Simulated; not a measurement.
# Geometry relaxation, with input and output: Sc

System: Sc (slab, 2 atoms in the cell).
Method: DFT, LDA, all-electron LAPW, scalar-relativistic, no spin polarisation.

It belongs to a series of runs on one base structure; here: atoms relaxed, LAPW.

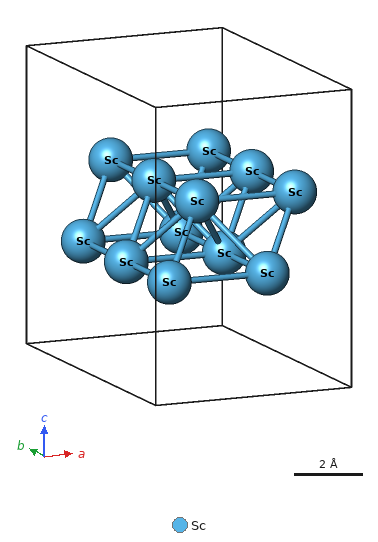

The input geometry (ball-and-stick view of the 2 × 3 repeat of the cell, with the vacuum cut short, seen slightly off an axis). An atom can appear more than once, as a periodic image. Near neighbours in the periodic cell (some may lie outside the picture): Sc has 8 Sc at 3.01 to 3.16 Å.

**Results in brief**

| quantity | value |
| --- | --- |
| outcome | converged |
| electrons in bands (core shells apart) | 22 |
| free energy | −41496.0420 eV |
| Fermi energy | 0.382 eV |
| final volume | 182.45 Å³ |
| largest force (length of the vector) at the end | 0.005 eV/Å |
| hardware | 1 thread of Intel Xeon (Granite Rapids), 32 GiB of memory available, shared host |
| wall time | 17 s |
| peak memory | 0.35 GiB |

**Input**
```yaml
crystal:
  lattice:
    - [3.1629660068, 0.0, 0.0]
    - [0.0, 3.1629660068, 0.0]
    - [0.0, 0.0, 18.2366]
  atoms:
    - { symbol: Sc, position: [0.25, 0.25, 0.4448951692] }
    - { symbol: Sc, position: [0.75, 0.75, 0.5551048308] }
kpoints:
  mp_grid: { grid: [13, 13, 1] }
scf:
  occupations: { method: fermi_dirac, width: 0.05 }
hamiltonian:
  xc: lda
  pseudopotentials: { kind: all_electron, lapw: { basis_error: 0.001 } }
output:
  forces: true
  stress: true
  eigenvalues: true
relax:
  f_tol: 0.01
  max_steps: 12
efield:
  axis: 3
  amplitude: 0
  dipole_correction: true
```

Launch command:
```bash
dft run input.yaml --threads 1 --pin off --max-ram 3584MiB --backend cpu --events-out ev --progress --plain --runs-dir out
```

**What the program printed**
```
The last accepted step is kept in [file] (removed where the run ends without a failure and the disk answers)
LAPW: plane waves up to 6.993 Å⁻¹, error target 1.0e-3 eV per atom; small_component_spin mean_spin; Sc in spheres of 1.458 Å, 11 of its electrons in bands, Dirac shells [] (how accurate: hamiltonian.pseudopotentials.lapw.basis_error, Limitations)
Engine: dft, x86_64-unknown-linux-gnu
Pseudopotentials: kind: all_electron
Pseudopotential: Sc, LAPW, valence charge 11, lapw/all_electron/scalar/gaussian/Sc, Koelling and Harmon's equation, gaussian nucleus
Functional definition: SPW92
  exchange = slater_x
  correlation = pw_c
Crystal: 2 atoms, lattice volume = 182.445 Å³
Basis set: ecut = 186.29109077780285 eV, 1045 PW (Γ), exchange–correlation at level 2
Bands: 15, of which v1, the nominal top of the filled ones, is band 11 counted from 1 (10 counted from 0)
Symmetry: 8 space group operations
k-points: 28 of 169
Non-local potential: Sc, projectors of the file, none
Initial density: superposition of atomic densities (neutral atoms: chi_scale 0, normalization atom)
Initial wavefunctions: plane waves of lowest kinetic energy (no species holds an atomic orbital)
Functional: x = slater, c = lda
iter 1 solved again at ethr=4.00e-2 eV; its pass at ethr=1.00e-1 eV (dr2=8.79e0 eV) is discarded
SCF iter   1: F=—  HF=-41498.557944 eV  |F-HF|=—  |Δ(HF+E_count)|=         —  Δρ=2.47e-2  dr2=8.87e0  ethr=4.00e-2  p=0.000 e·Å  D=2.09e-15 V/Å  ΔV_dip=-0.00 eV  dr2_dipole=5.17e-26  V_vac-E_F(+/−)=7.30/7.30 eV  ⟨swp⟩=2.0  Hψ=3117  notcnv=0
efield: sawtooth ramp at fractional position 0.9500 (placed from the atoms, in the widest stretch of the axis that holds none; the zero of the levels goes with the place), width 0.1000; the density the first Hamiltonian is built on has a dipole p = 0.000 e·Å; the dipole correction subtracts the counter field D = 2.92e-14 V/Å, which shifts the + side's vacuum level by -0.00 eV against the − side's; the planar-averaged density in the ramp window peaks in size at 2.1e-6 e/Å³
preconditioner: auto → LDOS  [metal: Δε(μ)=0.056 eV  Ē_g=2.939 eV  σ=0.050 eV  W_gap=0.27  n_scr=10 (ndim 8)  ℏωp=6.7 eV  f_vac=0.605  D(μ)=1.54/eV (n_scr^D=6)  β→1.0]
SCF iter   2: F=—  HF=-41499.754098 eV  |F-HF|=—  |Δ(HF+E_count)|=    1.20e0  Δρ=4.05e-2  dr2=3.37e1  ethr=4.00e-2  p=0.000 e·Å  D=1.38e-9 V/Å  ΔV_dip=-0.00 eV  dr2_dipole=8.46e-16  V_vac-E_F(+/−)=-0.18/-0.18 eV  ⟨swp⟩=5.7  Hψ=1833  notcnv=0  defer=3  recentre
SCF iter   3: F=—  HF=-41496.565212 eV  |F-HF|=—  |Δ(HF+E_count)|=    3.19e0  Δρ=1.17e-2  dr2=2.34e0  ethr=4.00e-2  p=-0.000 e·Å  D=-1.94e-9 V/Å  ΔV_dip=0.00 eV  dr2_dipole=3.75e-19  V_vac-E_F(+/−)=5.37/5.38 eV  ⟨swp⟩=3.0  Hψ=1646  notcnv=0
SCF iter   4: F=—  HF=-41496.101618 eV  |F-HF|=—  |Δ(HF+E_count)|=   4.64e-1  Δρ=3.53e-3  dr2=3.35e-1  ethr=1.06e-2  p=0.000 e·Å  D=2.86e-6 V/Å  ΔV_dip=-0.00 eV  dr2_dipole=1.67e-9  V_vac-E_F(+/−)=4.40/4.40 eV  ⟨swp⟩=2.8  Hψ=1485  notcnv=0
SCF iter   5: F=—  HF=-41496.059677 eV  |F-HF|=—  |Δ(HF+E_count)|=         —  Δρ=1.87e-3  dr2=9.73e-2  ethr=1.52e-3  p=0.000 e·Å  D=2.79e-7 V/Å  ΔV_dip=-0.00 eV  dr2_dipole=3.77e-12  V_vac-E_F(+/−)=3.92/3.93 eV  ⟨swp⟩=2.7  Hψ=1486  notcnv=0
the basis was enlarged: its passes take 208.5 KiB over the memory plan, 1 of 1 planned eigensolver slots
SCF iter   6: F=—  HF=-41496.046495 eV  |F-HF|=—  |Δ(HF+E_count)|=   1.32e-2  Δρ=1.21e-3  dr2=3.51e-2  ethr=4.42e-4  p=0.000 e·Å  D=1.18e-7 V/Å  ΔV_dip=-0.00 eV  dr2_dipole=3.84e-11  V_vac-E_F(+/−)=3.45/3.45 eV  ⟨swp⟩=3.1  Hψ=1509  notcnv=0  defer=1
iter 7 solved again at ethr=9.49e-6 eV; its pass at ethr=1.60e-4 eV (dr2=2.09e-3 eV) is discarded
SCF iter   7: F=—  HF=-41496.042231 eV  |F-HF|=—  |Δ(HF+E_count)|=   4.26e-3  Δρ=2.61e-4  dr2=2.01e-3  ethr=9.49e-6  p=-0.000 e·Å  D=-5.03e-7 V/Å  ΔV_dip=0.00 eV  dr2_dipole=2.91e-11  V_vac-E_F(+/−)=3.27/3.27 eV  ⟨swp⟩=2.9  Hψ=2364  notcnv=0
SCF iter   8: F=—  HF=-41496.042007 eV  |F-HF|=—  |Δ(HF+E_count)|=   2.23e-4  Δρ=4.08e-5  dr2=4.62e-6  ethr=9.15e-6  p=-0.000 e·Å  D=-4.34e-7 V/Å  ΔV_dip=0.00 eV  dr2_dipole=3.56e-14  V_vac-E_F(+/−)=3.11/3.11 eV  ⟨swp⟩=3.0  Hψ=1503  notcnv=0
SCF iter   9: F=-41496.042013 eV  HF=-41496.042013 eV  |F-HF|=3.78e-8  |Δ(HF+E_count)|=   5.54e-6  Δρ=1.53e-5  dr2=1.20e-6  ethr=2.10e-8  p=-0.000 e·Å  D=-3.10e-7 V/Å  ΔV_dip=0.00 eV  dr2_dipole=5.21e-12  V_vac-E_F(+/−)=3.11/3.11 eV  ⟨swp⟩=3.7  Hψ=1537  notcnv=0
SCF 1 converged in 9 iterations: F = -41496.042013 eV  dr2 = 1.20e-6
relax step   1: F+E_penalty+E_count = -41496.04201274 eV  Δ(F+E_penalty+E_count) = +0.000e0 eV  max|allowed force component| = 6.225e-3 eV/Å  Δτ_max = 0.0000 Å  (9 SCF iters, dr2 threshold 2.50e-6 eV, accepted)
Initial density: handed on by an earlier stage of this run
Initial wavefunctions: those handed on with the density
iter 1 solved again at ethr=5.47e-9 eV; its pass at ethr=1.00e-1 eV (dr2=1.20e-6 eV) is discarded
SCF iter   1: F=—  HF=-41496.042013 eV  |F-HF|=—  |Δ(HF+E_count)|=         —  Δρ=1.51e-5  dr2=1.20e-6  ethr=5.47e-9  p=-0.000 e·Å  D=-3.10e-7 V/Å  ΔV_dip=0.00 eV  dr2_dipole=5.20e-12  V_vac-E_F(+/−)=3.11/3.11 eV  ⟨swp⟩=2.0  Hψ=1914  notcnv=0
efield: sawtooth ramp at fractional position 0.9500 (handed on by an earlier solve), width 0.1000; the density the first Hamiltonian is built on has a dipole p = -0.000 e·Å; the dipole correction subtracts the counter field D = -3.10e-7 V/Å, which shifts the + side's vacuum level by +0.00 eV against the − side's; the planar-averaged density in the ramp window peaks in size at 2.4e-6 e/Å³
preconditioner: auto → LDOS  [metal: Δε(μ)=0.024 eV  Ē_g=2.216 eV  σ=0.050 eV  W_gap=0.12  n_scr=10 (ndim 8)  ℏωp=6.7 eV  f_vac=0.633  D(μ)=6.92/eV (n_scr^D=50)  β→1.0]
SCF iter   2: F=—  HF=-41496.042013 eV  |F-HF|=—  |Δ(HF+E_count)|=   5.82e-7  Δρ=6.56e-6  dr2=1.25e-7  ethr=5.44e-9  p=-0.000 e·Å  D=-1.11e-7 V/Å  ΔV_dip=0.00 eV  dr2_dipole=1.23e-12  V_vac-E_F(+/−)=3.11/3.11 eV  ⟨swp⟩=2.9  Hψ=1421  notcnv=0
SCF iter   3: F=-41496.042014 eV  HF=-41496.042013 eV  |F-HF|=6.51e-8  |Δ(HF+E_count)|=   8.34e-8  Δρ=2.89e-6  dr2=3.80e-8  ethr=5.66e-10  p=-0.000 e·Å  D=-1.07e-7 V/Å  ΔV_dip=0.00 eV  dr2_dipole=1.08e-12  V_vac-E_F(+/−)=3.11/3.11 eV  ⟨swp⟩=2.9  Hψ=1447  notcnv=0
SCF 2 converged in 3 iterations: F = -41496.042014 eV  dr2 = 3.80e-8
relax step   2: F+E_penalty+E_count = -41496.04201351 eV  Δ(F+E_penalty+E_count) = -7.704e-7 eV  max|allowed force component| = 4.522e-3 eV/Å  Δτ_max = 0.0000 Å  (3 SCF iters, accepted)
```

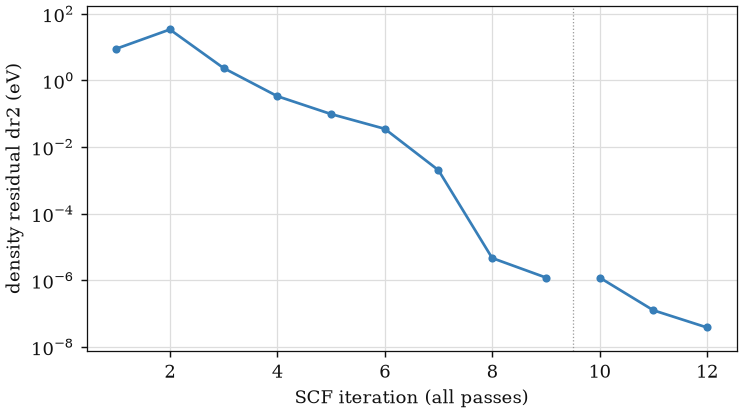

Convergence of the self-consistent field: density residual dr2 against the SCF iteration. The dotted lines part the SCF passes of the relaxation: geometry steps, rejected trials and re-solves on a re-selected basis. The passes take 9 and 3 iterations.

```
SCF converged after 3 iterations
Free energy (F): -41496.042014 eV
Harris-Foulkes:  -41496.042013 eV  (|F-HF|=6.51e-8)
Internal energy: -41495.986590 eV  (E = F + TS)
E sigma→0 (E₀):  -41496.014302 eV
Entropy (-TS):   -0.055423 eV (-27.712 meV/atom)
Fermi energy:    0.381845 eV
Dipole field:    D = -0.000000 V/Å  (p = -0.000000 e·Å, saw-weighted, corrected)
Work function:   Φ+ = 3.1075 eV   Φ− = 3.1075 eV
Levels:          The Fermi level and band energies are counted from a zero that moves with the ramp; work functions are not
--- Per-component energies (eV) ---
  E_band       = -525.581265
  E_kinetic    = 41831.824209
  E_xc         = -2031.075925
  E_efield     = 0.000000  (sawtooth field / dipole correction)
  E_electrostatic = -81296.734874  (all electrons and nuclei)
  E_smearing   = -0.055423  (= −TS)
  E_closure    = 0.000000  (closes the sum)
  E_atoms      = -41487.480998  (free atoms, spherical and without spin; not in F)
  Σ components = -41496.042014   (vs F -41496.042014, Δ=0.00e0)
  Basis errors (estimates in eV, not in F): energy 4.1e-4 per atom: plane waves 3.8e-4 (2.3e-4 summed), levels above the bands 1.9e-18, relativity 2.7e-9, radial functions 3.0e-5, core shells 1.2e-7; eigenvalues (radial functions only) 1.7e-7; not estimated: angular momenta, meshes, grids; target (lapw.basis_error) 1.0e-3; muffin-tin radii Sc 1.458 Å
--- Forces (eV/Å), atoms counted from 1 ---
  atom   1  Sc     0.00000000     0.00000000     0.00452339
  atom   2  Sc    -0.00000000     0.00000000    -0.00452153
  max |Σ_I F_I| component: 1.86e-6 eV/Å
--- Stress (GPa, compression-positive) ---
       -0.566749       0.000000      -0.000000
        0.000000      -0.566749       0.000000
       -0.000000       0.000000      -0.007373
  P = ⅓ Tr σ = -0.3803 GPa (-3.803 kbar)
--- Band table (eV; the first three rows and the last of 28) ---
  k-point 0: bands = ["-48.4610", "-48.3524", "-27.6286", "-27.2858", "-27.2142", "-27.2142", "-27.0396", "-27.0396", "-3.8272", "-1.9144", "-0.1309", "0.2654", "0.6749", "1.5487", "2.3671"]
  k-point 1: bands = ["-48.4577", "-48.3522", "-27.6251", "-27.3110", "-27.2102", "-27.2069", "-27.0565", "-27.0406", "-3.7199", "-1.8256", "-0.0885", "0.3143", "0.7114", "1.5798", "2.3331"]
  k-point 2: bands = ["-48.4481", "-48.3518", "-27.6159", "-27.3676", "-27.2001", "-27.1986", "-27.1021", "-27.0439", "-3.4079", "-1.5785", "0.0269", "0.4549", "0.7755", "1.6947", "2.2768"]
  k-point 27: bands = ["-48.3466", "-48.3450", "-27.5281", "-27.5232", "-27.3986", "-27.3907", "-27.2460", "-27.2430", "-0.6423", "-0.6107", "0.1729", "0.1851", "2.2556", "2.3482", "3.3408"]
--- Relaxed structure (2 steps of the walk, 2 accepted, 0 SCFs on fresh bases) ---
  F+E_penalty+E_count = -41496.04201351 eV   max|allowed force component| = 4.522e-3 eV/Å
  atoms:
    - { symbol: Sc, position: [0.25, 0.25, 0.4448951692] }
    - { symbol: Sc, position: [0.75, 0.75, 0.5551048308] }
```

**Trajectory as extended XYZ (Å, eV, eV/Å), 2 frames, from step=1 to step=2**
```
2
Lattice="3.1630 0.0000 0.0000 0.0000 3.1630 0.0000 0.0000 0.0000 18.2366" Properties=species:S:1:pos:R:3:forces:R:3 step=1 energy=-41496.04201
Sc    0.7907    0.7907    8.1134    0.0000   0.0000   0.0062
Sc    2.3722    2.3722   10.1232    0.0000   0.0000  -0.0062
2
Lattice="3.1630 0.0000 0.0000 0.0000 3.1630 0.0000 0.0000 0.0000 18.2366" Properties=species:S:1:pos:R:3:forces:R:3 step=2 energy=-41496.04201
Sc    0.7907    0.7907    8.1134    0.0000   0.0000   0.0045
Sc    2.3722    2.3722   10.1232    0.0000   0.0000  -0.0045
```
